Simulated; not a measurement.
# From PBE to G0W0: Ti2CO2/Ti2CO2 (MXene multilayer), part 2 of 3

Aim: the quasiparticle gap of Ti2CO2/Ti2CO2 (MXene multilayer), starting from PBE.

PBE, then G0W0 on it, plane waves, PAW. Known limits of the many-body steps: not at the basis limit; coarse mesh for a sheet.

So far: Starting point; Relaxing the structure.

### 3. The PBE band structure

The cheap functional maps the bands first; the places of the edges decide which points the dearer methods must see.

This step: DFT, PBE, plane waves, PAW; PAW set soft_1.

The cell differs from the one that the last finished run ended in (c 50.600 → 45.700 Å).

File input.yaml:

```yaml
crystal:
  lattice:
    - [3.0123399061, 0.0, 0.0]
    - [-1.506169953, 2.6087628835, 0.0]
    - [0.0, 0.0, 45.7]
  atoms:
    - { symbol: C, position: [0.0, 0.0, 0.4251044445] }
    - { symbol: Ti, position: [0.3333333333, 0.6666666667, 0.4535659011] }
    - { symbol: Ti, position: [0.6666666667, 0.3333333333, 0.3966586647] }
    - { symbol: O, position: [0.6666666667, 0.3333333333, 0.4733208238] }
    - { symbol: O, position: [0.3333333333, 0.6666666667, 0.3766776185] }
    - { symbol: C, position: [0.0, 0.0, 0.5748955555] }
    - { symbol: Ti, position: [0.3333333333, 0.6666666667, 0.6033413353] }
    - { symbol: Ti, position: [0.6666666667, 0.3333333333, 0.5464340989] }
    - { symbol: O, position: [0.6666666667, 0.3333333333, 0.6233223815] }
    - { symbol: O, position: [0.3333333333, 0.6666666667, 0.5266791762] }
  periodic: [true, true, false]
kpoints:
  mp_grid: { grid: [9, 9, 1] }
  band_path:
    path:
      - [0, 0, 0]
      - [0.5, 0, 0]
      - [0.3333333333333, 0.3333333333333, 0]
      - [0, 0, 0]
    npoints: 10
hamiltonian:
  xc: pbe
  pseudopotentials: { kind: paw, paw: { folder: soft_1 } }
scf:
  occupations: { method: fermi_dirac, width: 0.02 }
  n_extra_bands: 7
output:
  eigenvalues: true
  forces: true
  stress: true
  write_density: true
  write_potential: true
  elf: true
  volumetric_format: npy
```

Run with:

```bash
dft run input.yaml --threads 3 --pin off --max-ram 92160MiB --backend cuda --events-out ev --progress --plain --runs-dir out --devices 1 --max-vram 13GiB
```

Numbers of over 12 decimals in the logs are rounded to 6 here.

What it wrote:

```text
[...]
GPUs: using 1 of 1 available (devices: 1).
[...]
GPU FFT provider: cuFFT
GPU libraries: cuBLAS 13.8.2, cuFFT 12.4.0, cuSOLVER 12.3.4
Crystal: 10 atoms, lattice volume = 359.133 Å³
Basis set: ecut = 420 eV, 6801 PW (Γ), exchange–correlation on 48×48×640 points (8 copies of the dense FFT grid, shifted against one another)
Bands: 47, of which v1, the nominal top of the filled ones, is band 40 counted from 1 (39 counted from 0)
Symmetry: 12 space group operations
[...]
k-points: 12 of 81
[...]
GPU buffer pool allocated for 184320 grid points (all kernels)
[...]
SCF iter   1: F=—  HF=-12795.104337 eV  |F-HF|=—  |Δ(HF+E_count)|=         —  Δρ=1.20e-1  dr2=6.16e1  ethr=3.10e-3  ⟨swp⟩=9.3  Hψ=3123  notcnv=0
[...]
SCF iter  13: F=-12780.786278 eV  HF=-12780.786278 eV  |F-HF|=2.05e-8  |Δ(HF+E_count)|=   1.36e-7  Δρ=1.19e-6  dr2=2.41e-9  ethr=1.25e-10  ⟨swp⟩=28.8  Hψ=6479  notcnv=0
SCF 1 converged in 13 iterations: F = -12780.786278 eV  dr2 = 2.41e-9
[...]
NSCF: frozen V_eff on 31 k-points
WARN: The output density's exchange-correlation potential varies sharply where the density is thin. Do not read a vacuum level from v_tot or v_xc, or from such a field of the output density. On a cell that repeats whose density bears no net charge and no dipole along the vacuum's axis use v_es (v_loc + v_h of the components); under efield.dipole_correction with no amplitude use v_es + v_field, which holds any externa [...]
SCF converged after 13 iterations
Free energy (F): -12780.786278 eV
[...]
Internal energy: -12780.786137 eV  (E = F + TS)
E sigma→0 (E₀):  -12780.786208 eV
Entropy (-TS):   -0.000142 eV (-0.014 meV/atom)
Fermi energy:    -5.733469 eV
[...]
--- Forces (eV/Å), atoms counted from 1 ---
  atom   1  C     -0.00000000     0.00000000    -0.01440774
  atom   2  Ti     0.00000000    -0.00000000    -0.03057622
  atom   3  Ti    -0.00000000     0.00000000    -0.12026961
  atom   4  O      0.00000000    -0.00000000     0.00537598
  atom   5  O     -0.00000000     0.00000000    -0.05253637
  atom   6  C      0.00000000    -0.00000000     0.01440774
  atom   7  Ti     0.00000000    -0.00000000     0.12026961
  atom   8  Ti    -0.00000000     0.00000000     0.03057622
  atom   9  O     -0.00000000    -0.00000000     0.05253637
  atom  10  O     -0.00000000     0.00000000    -0.00537598
  max |Σ_I F_I| component: 3.70e-17 eV/Å
--- 2D stress c σ (N/m, compression-positive) ---
        5.732237      -0.000000       0.000000
       -0.000000       5.732237       0.000000
        0.000000       0.000000       0.000000
  P = ½ c Tr σ = 5.7322 N/m
--- Band table (eV; the first three rows and the last of 12) ---
  k-point 0: bands = [... 36 lower, -5.8484, -5.8484, -5.8295, -5.8295, -5.1883, -5.1883, -5.1781, -5.1781, ... 3 higher]
  k-point 1: bands = [... 36 lower, -6.8852, -6.6482, -6.5300, -6.5062, -5.0550, -4.9991, -4.5961, -4.5661, ... 3 higher]
  k-point 2: bands = [... 36 lower, -7.1758, -7.1572, -7.1015, -7.0502, -5.2661, -5.1522, -4.4165, -4.3979, ... 3 higher]
  k-point 11: bands = [... 36 lower, -8.7591, -8.7591, -8.6279, -8.6279, -4.6629, -4.6580, -4.2255, -4.2255, ... 3 higher]
```

Run time: 7.4 s. Hardware: 1 × NVIDIA H100 80GB HBM3 (shared by 6 runs) with 3 threads of AMD EPYC 7R13 (Zen 3), shared host; peak memory 1.1 GiB.

In the SCF lines HF is the Harris–Foulkes energy and dr2 the Hartree energy of the density residual, in eV; the loop may stop once dr2 is under the threshold and the program's other checks hold. Hψ counts applications of the Hamiltonian.

Numbers from this step:

```
filled bands                    : 40
gap                             : 0.1884 eV
valence top at                  : Γ
conduction bottom at            : M
least direct gap                : 0.6412 eV
cell height                     : 45.70 Å
thickness between outer atoms   : 11.27 Å
ionisation potential (top face) : 5.829 eV
electron affinity (top face)    : 5.641 eV
```

The gap is indirect, with the least direct gap 0.45 eV higher.

Electronic bands along the path, in eV, zero at the top of the highest nominally filled band:

```tsv
point	band 37	band 38	band 39	band 40	band 41	band 42	band 43	band 44
Γ	-0.02	-0.02	0.00	0.00	0.64	0.64	0.65	0.65
M	-1.96	-1.84	-1.55	-1.53	0.19	0.42	1.52	1.69
K	-2.93	-2.93	-2.80	-2.80	1.17	1.17	1.60	1.60
Γ	-0.02	-0.02	0.00	0.00	0.64	0.64	0.65	0.65
```

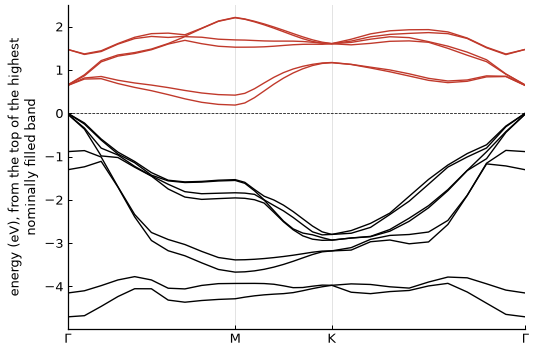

Electronic bands along the path; lines of filled and empty bands in two colours.

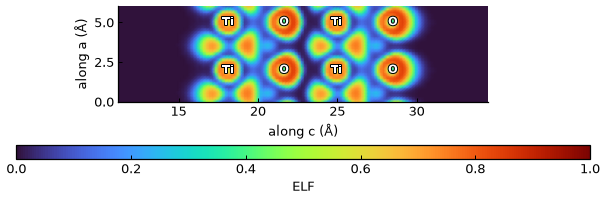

ELF in the ca plane at fractional y = 0.333, with atoms of Ti and O within 0.2 Å of it. It is the smooth field of the valence electrons, not physical close to the nuclei. The far vacuum is left out of the map.

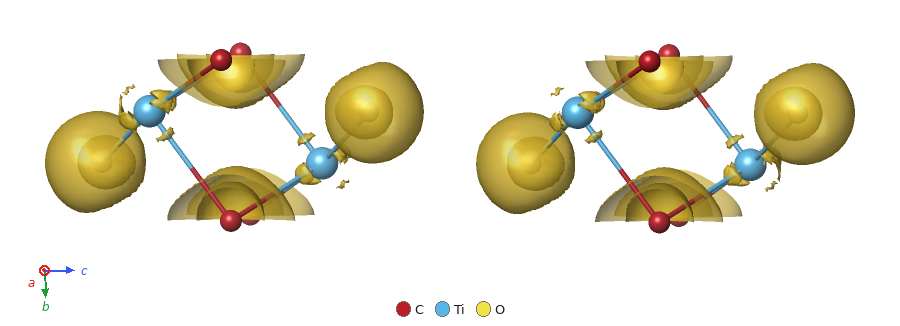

Surface of ELF = 0.76.

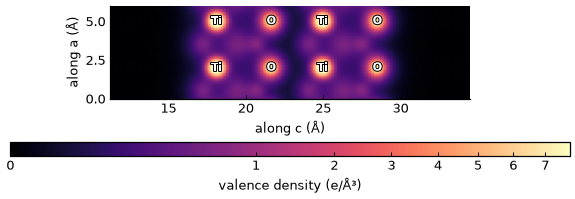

Valence density in the ca plane at fractional y = 0.333, with atoms of Ti and O within 0.2 Å of it. It is the smooth field of the valence electrons, not physical close to the nuclei. The colour scale is stretched toward low values. The far vacuum is left out of the map.

### 4. The quasiparticle correction

Now the one-shot GW correction: screening in the RPA, then the self-energy of the levels asked for. This step takes PAW set soft_1 files.

This step: G0W0 on PBE, plane waves, PAW; PAW set soft_1.

input.yaml, the sections that differ from step 3:

```yaml
kpoints:
  mp_grid: { grid: [9, 9, 1] }
scf:
  occupations: { method: fixed }
  convergence: { dr2_threshold: 1.0e-10 }
gw:
  n_empty_bands: 477
  ecut_chi: 70.0
  qp_bands: [v3, c3]
  qp_kpoints: band_edges
  screening: { model: contour_deformation }
# crystal, hamiltonian: as in step 3
# output: removed
```

What it wrote:

```text
GPUs: using 1 of 1 available (devices: 1).
[...]
GPU FFT provider: cuFFT
GPU libraries: cuBLAS 13.8.2, cuFFT 12.4.0, cuSOLVER 12.3.4
Crystal: 10 atoms, lattice volume = 359.133 Å³
Basis set: ecut = 420 eV, 6801 PW (Γ)
Bands: 50, of which v1, the nominal top of the filled ones, is band 40 counted from 1 (39 counted from 0)
Symmetry: 12 space group operations
[...]
k-points: 12 of 81
[...]
GPU buffer pool allocated for 184320 grid points (all kernels)
[...]
SCF iter   1: F=—  HF=-12795.099329 eV  |F-HF|=—  |Δ(HF+E_count)|=         —  Δρ=1.20e-1  dr2=6.15e1  ethr=3.10e-3  ⟨swp⟩=6.0  Hψ=2998  notcnv=0  defer=94
[...]
SCF iter  19: F=-12780.786489 eV  HF=-12780.786489 eV  |F-HF|=5.82e-11  |Δ(HF+E_count)|=  3.35e-10  Δρ=5.23e-8  dr2=8.17e-12  ethr=1.00e-12  ⟨swp⟩=3.0  Hψ=1204  notcnv=0
SCF 1 converged in 19 iterations: F = -12780.786489 eV  dr2 = 8.17e-12
[...]
the band table was solved once the SCF had ended and its energy, with any forces and stress, was formed, with the checks that follow a solve (3039 applications of the Hamiltonian). They found nothing against the state; the energy, forces and stress were not computed again (output.eigenvalues in the input reference)
[...]
G₀W₀ screening: q 1/12
[... further progress lines ...]
[...]
SCF converged after 19 iterations
Free energy (F): -12780.786489 eV
[...]
Internal energy: -12780.786489 eV  (E = F + TS)
E sigma→0 (E₀):  -12780.786489 eV
Fermi energy:    -5.829173 eV
[...]
--- Band table (eV; the first three rows and the last of 12) ---
  k-point 0: bands = [... 36 lower, -5.8480, -5.8480, -5.8292, -5.8292, -5.1881, -5.1881, -5.1779, -5.1779, ... 6 higher]
  k-point 1: bands = [... 36 lower, -6.8849, -6.6480, -6.5297, -6.5059, -5.0548, -4.9989, -4.5960, -4.5659, ... 6 higher]
  k-point 2: bands = [... 36 lower, -7.1755, -7.1569, -7.1012, -7.0499, -5.2659, -5.1520, -4.4164, -4.3978, ... 6 higher]
  k-point 11: bands = [... 36 lower, -8.7589, -8.7589, -8.6277, -8.6277, -4.6628, -4.6578, -4.2253, -4.2253, ... 6 higher]
--- G₀W₀: contour deformation, 8 samples at zero and on the imaginary axis and 3 off it, 81 q-points, 477 empty bands' worth ---
  eigenvalues of the whole cell's RPA ε∞ on this k-mesh (on a slab, of 1 + 4πα/V) = 1.2353, 10.5071, 10.5071; static W/v taken at q = 0 is 0.251845
  bands read: the sum over 517 bands ends inside a degenerate multiplet in 1 slot, whose members it reads at an even weight; the widest, k=0: bands 517 to 518 (counted from 1) at 1/2 each
  gw.qp_kpoints: band_edges: 10 of 12 stored k-points solved, in 1 pass; an edge of the gap read off the rows below is read off those points alone
    valence top: of the k-points left out ik 9 came nearest to being solved in a further pass, in band 40 (counted from 1, as in the quasiparticle table): it holds the edge there only if its correction is more favourable than any solved in that band by at least 2.094 eV; those differ by 0.306 eV
    conduction bottom: of the k-points left out ik 9 came nearest to being solved in a further pass, in band 41 (counted from 1, as in the quasiparticle table): it holds the edge there only if its correction is more favourable than any solved in that band by at least 0.669 eV; those differ by 0.138 eV
  `?` marks the rows in doubt; gw_qp.tsv's column doubts and the gw_qp event give each row's grounds
    ik  band        ε_KS         Σx   Σc(E_QP)       V_xc       Z   E_QP_lin       E_QP  E_QP is
     0    38     -5.8480   -19.2871     1.2354   -18.4027  0.6760    -5.5054    -5.4971  root
     0    39     -5.8292   -19.3164     1.2390   -18.4306  0.6765    -5.4843    -5.4760  root
     0    40     -5.8292   -19.3164     1.2390   -18.4306  0.6765    -5.4843    -5.4760  root
     0    41     -5.1881   -13.9924    -5.9348   -21.1599  0.6499    -4.0441    -3.9554  root
     0    42     -5.1881   -13.9924    -5.9348   -21.1599  0.6499    -4.0441    -3.9554  root
     0    43     -5.1779   -14.0136    -5.9413   -21.1891  0.6494    -4.0322    -3.9438  root
     1    38     -6.6480   -20.8157     2.6422   -18.3539  0.6692    -6.4703    -6.4677  root
     1    39     -6.5297   -18.6574     0.5688   -18.5224  0.6677    -6.1081    -6.0959  root
     1    40     -6.5059   -18.6924     0.5604   -18.5697  0.6684    -6.0803    -6.0680  root
     1    41     -5.0548   -13.8587    -5.7974   -20.8355  0.6483    -3.9728    -3.8755  root
     1    42     -4.9989   -14.0283    -5.7462   -20.9534  0.6456    -3.9186    -3.8200  root
     1    43     -4.5960   -14.1123    -6.0324   -21.3402  0.6347    -3.4998    -3.4005  root
     2    38     -7.1569   -18.8144     1.1203   -18.0527  0.6620    -6.8078    -6.7983  root
     2    39     -7.1012   -20.8799     2.4597   -18.6548  0.6600    -6.8714    -6.8666  root
     2    40     -7.0499   -21.0355     2.5325   -18.7337  0.6620    -6.8238    -6.8193  root
     2    41     -5.2659   -14.0375    -5.2292   -20.3973  0.6541    -4.2497    -4.1352  root ?
     2    42     -5.1520   -14.3582    -5.1908   -20.6869  0.6483    -4.1302    -4.0142  root ?
     2    43     -4.4164   -13.7594    -6.9873   -22.0219  0.6293    -3.2073    -3.1412  root
     3    38     -7.5992   -20.7047     2.5808   -18.3388  0.6563    -7.3881    -7.3842  root
     3    39     -7.4235   -19.0135     1.6125   -17.6786  0.6613    -7.1521    -7.1458  root
     3    40     -7.4092   -19.0606     1.6221   -17.7163  0.6625    -7.1373    -7.1314  root
     3    41     -5.4652   -14.0036    -4.8593   -19.9580  0.6594    -4.5076    -4.3701  root ?
     3    42     -5.2815   -14.4403    -4.8672   -20.4113  0.6494    -4.3104    -4.1776  root ?
     3    43     -4.1213   -13.6833    -7.2051   -22.1511  0.6226    -2.9217    -2.8587  root
     4    38     -7.6784   -20.7638     2.8731   -18.0355  0.6590    -7.5354    -7.5335  root
     4    39     -7.3958   -19.3442     1.9867   -17.5719  0.6642    -7.1850    -7.1814  root
     4    40     -7.3785   -19.4189     2.0113   -17.6209  0.6647    -7.1689    -7.1652  root
     4    41     -5.6218   -13.9698    -4.5918   -19.7064  0.6628    -4.6962    -4.4770  root ?
     4    42     -5.3963   -14.4499    -4.6858   -20.2234  0.6506    -4.4543    -4.3085  root ?
     4    43     -4.2781   -13.4192    -7.0235   -21.6739  0.6250    -3.1221    -3.0468  root
     5    38     -7.3031   -18.6554     0.9991   -18.0323  0.6592    -6.9377    -6.9271  root
     5    39     -6.8793   -21.1586     2.7227   -18.6289  0.6644    -6.6892    -6.6863  root
     5    40     -6.8499   -21.3278     2.7002   -18.8480  0.6636    -6.6336    -6.6296  root
     5    41     -5.1120   -13.6643    -6.0432   -20.9095  0.6477    -3.9987    -3.9100  root
     5    42     -5.0790   -13.7402    -6.0567   -21.0031  0.6458    -3.9611    -3.8728  root
     5    43     -4.4404   -13.8083    -6.3157   -21.3255  0.6317    -3.3345    -3.2389  root
     6    38     -7.8139   -19.0604     1.6551   -17.7031  0.6517    -7.5234    -7.5160  root
     6    39     -7.5032   -21.0608     2.7277   -18.5426  0.6521    -7.2980    -7.2937  root
     6    40     -7.3961   -21.2174     2.7165   -18.7181  0.6577    -7.1829    -7.1788  root
     6    41     -5.1390   -13.7667    -5.6620   -20.5880  0.6496    -4.0818    -3.9797  root ?
     6    42     -5.0554   -13.9734    -5.7073   -20.8519  0.6447    -3.9846    -3.8841  root ?
     6    43     -4.2285   -13.9026    -6.8134   -21.9720  0.6277    -3.0473    -2.9725  root
     7    38     -7.9392   -19.7268     2.2660   -17.6744  0.6507    -7.7298    -7.7257  root
     7    39     -7.8764   -20.5318     2.7101   -17.9958  0.6497    -7.7054    -7.7023  root
     7    40     -7.7615   -21.0393     2.8901   -18.3164  0.6567    -7.5969    -7.5943  root
     7    41     -5.2183   -13.6974    -5.3209   -20.1278  0.6534    -4.2228    -4.1089  root ?
     7    42     -5.0636   -14.0424    -5.3862   -20.5569  0.6438    -4.0515    -3.9354  root ?
     7    43     -4.1971   -13.5656    -7.0557   -21.8622  0.6288    -3.0164    -2.9562  root
     8    38     -7.9106   -19.8942     2.4356   -17.6392  0.6521    -7.7328    -7.7299  root
     8    39     -7.8844   -20.7151     2.9423   -17.8973  0.6508    -7.7616    -7.7599  root
     8    40     -7.7715   -21.2483     3.0902   -18.2901  0.6584    -7.6409    -7.6394  root
     8    41     -5.2619   -13.7250    -5.2024   -20.0288  0.6551    -4.2806    -4.1605  root ?
     8    42     -5.0853   -14.0960    -5.2821   -20.4982  0.6441    -4.0859    -3.9653  root ?
     8    43     -4.2917   -13.4323    -7.0866   -21.7616  0.6374    -3.0938    -3.0489  root
    10    38     -8.5611   -21.6382     3.3165   -18.5156  0.6334    -8.3712    -8.3673  root
    10    39     -8.3612   -21.1955     3.2135   -18.1166  0.6395    -8.2288    -8.2266  root
    10    40     -8.2179   -21.7747     3.3154   -18.6063  0.6485    -8.0728    -8.0710  root
    10    41     -4.8374   -13.4924    -6.2507   -20.9367  0.6417    -3.7292    -3.6438  root
    10    42     -4.7740   -13.6649    -6.3003   -21.1684  0.6375    -3.6540    -3.5707  root
    10    43     -4.2307   -13.3825    -7.2055   -21.8426  0.6283    -3.0415    -2.9761  root
```

Run time: 72 s. Hardware: 1 × NVIDIA H100 80GB HBM3 (shared by 6 runs) with 3 threads; peak memory 2.6 GiB; 2.2 min of CPU time.

Numbers from this step:

| Property | Result |
| --- | --- |
| bands summed | 517 |
| plane waves in the screening matrix | 459 |
| q-points in the mesh | 81 |
| G0W0 gap on the mesh | 0.9990 eV |
| k of the valence top | 0, 0, 0 |
| k of the conduction bottom | 0, 0.4444, 0 |
| starting gap on the mesh | 0.2074 eV |
| Z at the valence top | 0.6765 |
| Z at the conduction bottom | 0.6628 |
| least direct G0W0 gap on the computed points | 1.521 eV |

The gap on the mesh goes from 0.21 eV to 1.00 eV, a correction of +0.79 eV. The program marks an edge row as in doubt. Between the two edge states, bare exchange in place of the xc potential would open the gap by 6.62 eV, and correlation takes back 5.83 eV.

Limits: finite bands, cutoff and mesh; coarse mesh for a sheet. v1 is the top filled band, c1 the lowest empty one. Levels before and after the correction, in eV, zero at the valence-band top of each column:

```tsv
	conduction bottom	valence top
Kohn-Sham	0.21	0.00
G0W0	1.00	0.00
```

```tsv
	level	occupation	energy (eV)
Kohn-Sham	Γ v3	2	-0.019
Kohn-Sham	Γ v2-v1	2	0.000
Kohn-Sham	Γ c1-c2	0	0.641
Kohn-Sham	Γ c3	0	0.651
Kohn-Sham	(0 0.444 0) v3	2	-1.849
Kohn-Sham	(0 0.444 0) v2	2	-1.567
Kohn-Sham	(0 0.444 0) v1	2	-1.549
Kohn-Sham	(0 0.444 0) c1	0	0.207
Kohn-Sham	(0 0.444 0) c2	0	0.433
Kohn-Sham	(0 0.444 0) c3	0	1.551
G0W0	Γ v3	2	-0.021
G0W0	Γ v2-v1	2	0.000
G0W0	Γ c1-c2	0	1.521
G0W0	Γ c3	0	1.532
G0W0	(0 0.444 0) v3	2	-2.058
G0W0	(0 0.444 0) v2	2	-1.705
G0W0	(0 0.444 0) v1	2	-1.689
G0W0	(0 0.444 0) c1	0	0.999
G0W0	(0 0.444 0) c2	0	1.167
G0W0	(0 0.444 0) c3	0	2.429
```

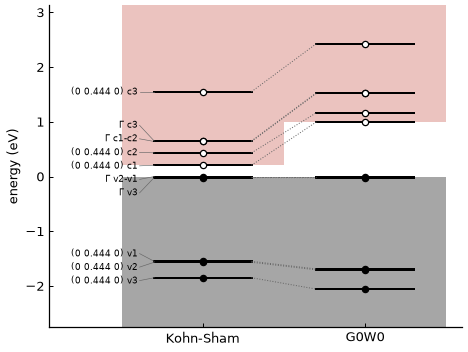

Levels before and after the correction. Shaded: valence and conduction bands. Filled marks are occupied levels, open marks empty ones.

How the two edges are built up, in eV (the quasiparticle level is the starting level plus Σx plus Σc less Vxc):

```tsv
run	edge	start	Σx	Σc	Vxc	Z	QP
G0W0	valence top	-5.83	-19.32	1.24	-18.43	0.68	-5.48
G0W0	conduction bottom	-5.62	-13.97	-4.59	-19.71	0.66	-4.48
```

The mesh misses an edge: the PBE gap is 0.21 eV on it and 0.19 eV over path and its own mesh together. Taking the shift of +0.79 eV as rigid gives 0.98 eV for the zone.

(Continued in part 3 of 3.)

[Paths, hosts, dates, memory and timing lines, banners, echoed tables and standing remarks are left out of the program output.]

[Logs are printed without paths, hosts, clocks, repeated set-up lines and the standing remarks that a program may print on its own settings, such as how far it seeks lower states.]

[Runs of the session that timed out or met a known fault of the program may be left out.]

[Cells called generated may have been cut or substituted from an entry of the Crystallography Open Database or the Materials Project.]

[Hosts, paths, dates, database ids (printed as entryN), source tags and the programs' standing remarks are cut or masked in the printed files.]
